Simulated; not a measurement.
# C2H9FN2Si: what the fields show

Input file:

```
crystal:
  periodic: [false, false, false]
  atoms:
    - { symbol: C, position_ang: [1.1844, -1.1591, 1.0943] }
    - { symbol: "N", position_ang: [-0.0882, -1.2729, 0.2914] }
    - { symbol: C, position_ang: [-0.0504, -0.5324, -1.0068] }
    - { symbol: Si, position_ang: [-0.3767, 1.3113, -0.8513] }
    - { symbol: "N", position_ang: [-1.773, 1.5166, 0.1878] }
    - { symbol: F, position_ang: [0.7652, 2.0737, -0.1291] }
    - { symbol: H, position_ang: [2.0421, -1.4655, 0.5383] }
    - { symbol: H, position_ang: [1.0882, -1.6943, 1.9892] }
    - { symbol: H, position_ang: [1.3001, -0.0597, 1.4318] }
    - { symbol: H, position_ang: [-0.1984, -2.2627, 0.1106] }
    - { symbol: H, position_ang: [0.944, -0.6717, -1.4591] }
    - { symbol: H, position_ang: [-0.7482, -0.9689, -1.6419] }
    - { symbol: H, position_ang: [-0.7919, 1.9735, -2.1613] }
    - { symbol: H, position_ang: [-1.7189, 0.7913, 0.9166] }
    - { symbol: H, position_ang: [-1.6002, 2.3699, 0.719] }
basis:
  gaussian: { orbitals: "6-31G" }
hamiltonian:
  xc: pbe
relax:
  f_tol: 0.015
  max_steps: 40
output:
  orbitals: {}
```

Run with:

```sh
dft run input.yaml --threads 1 --pin off --max-ram 2048MiB --backend cpu --events-out ev --progress --plain --runs-dir out
```

The fields are those of the relaxed geometry.

Level of theory: RKS PBE/6-31G.

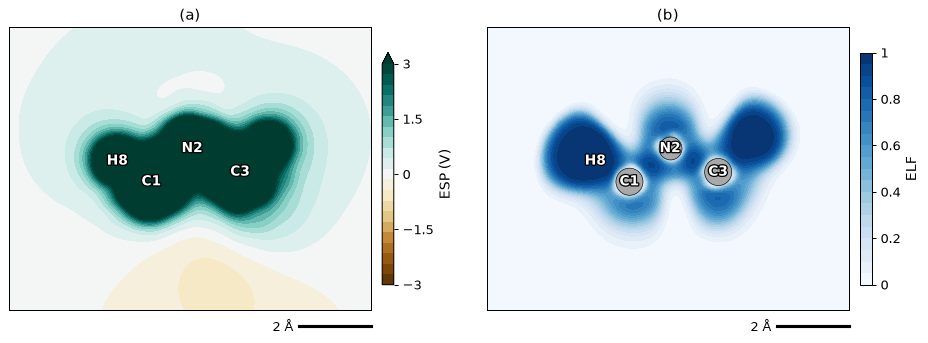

Figure 1. (a) electrostatic potential; (b) electron localisation function on the plane of atoms C1, N2 and C3. Grey discs cover the atomic cores in the ELF map.

What do the fields say about this system?

Answer. The section cuts through C, N and H sites. C–N (1.47 Å): the ELF peaks at about 0.90 between the atoms; localised, covalent bonding. C–H (1.10 Å): the ELF climbs to about 1 towards the hydrogen, as it does in any bond to H; an ordinary covalent bond to hydrogen. In this plane, outside the dense part of the molecule, the potential is most negative (−0.6 V) near F6, which lies off the plane.

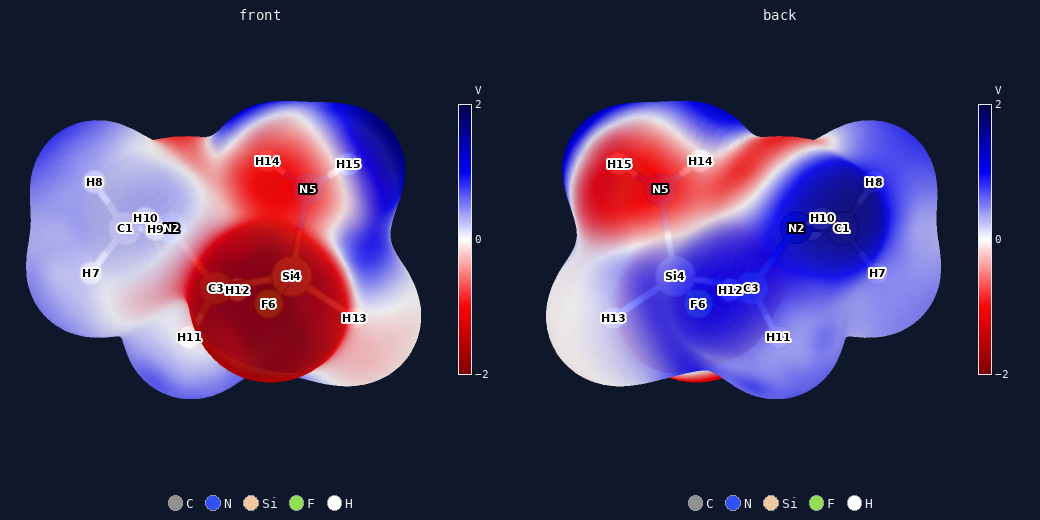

Figure 2. The electrostatic potential painted on the density surface at 0.002 e/bohr³, seen from the front and from behind; the colour scale runs from red (negative) to blue (positive).

Which sites attract a positive test charge, and which a negative one?

Answer. A positive charge is drawn to the negative regions and a negative charge to the positive ones. The most negative region (about −1.8 V) lies over F6, the most positive (about +1.7 V) over H10 and H15.

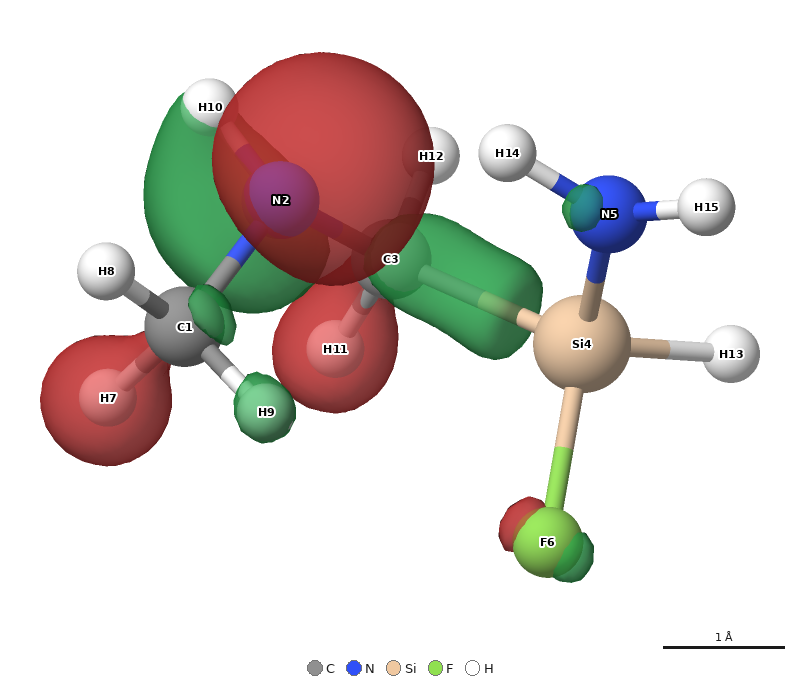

Figure 3. The HOMO at ±0.15 Å⁻³ᐟ² (green and red are the two phases), seen from one side.

Describe this orbital and give its energy.

Answer. It lies mainly on N2 (about 60 %), C3 (about 10 %) and C1 (about 5 %). Its energy is −4.73 eV.

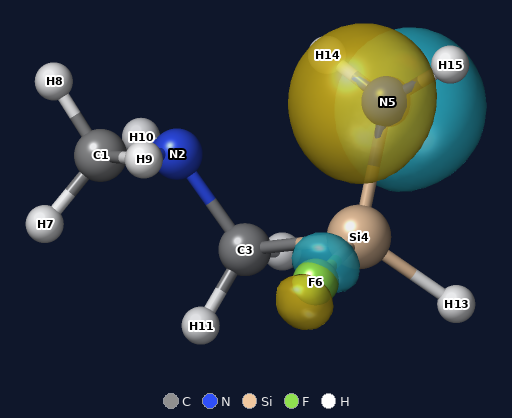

Figure 4. The HOMO−1 at ±0.15 Å⁻³ᐟ² (yellow and cyan are the two phases), seen at a tilt.

What is the character of this orbital?

Answer. It lies mainly on N5 (about 70 %); largely a lone pair of N5. Its energy is −5.62 eV.

Timing: the PBE/6-31G relaxation behind this (15 atoms in its input) took 51 s of wall time on one thread of Intel Xeon at 2.7 GHz, with a peak memory of 0.16 GiB. The host was shared with other jobs. The program was a development build.
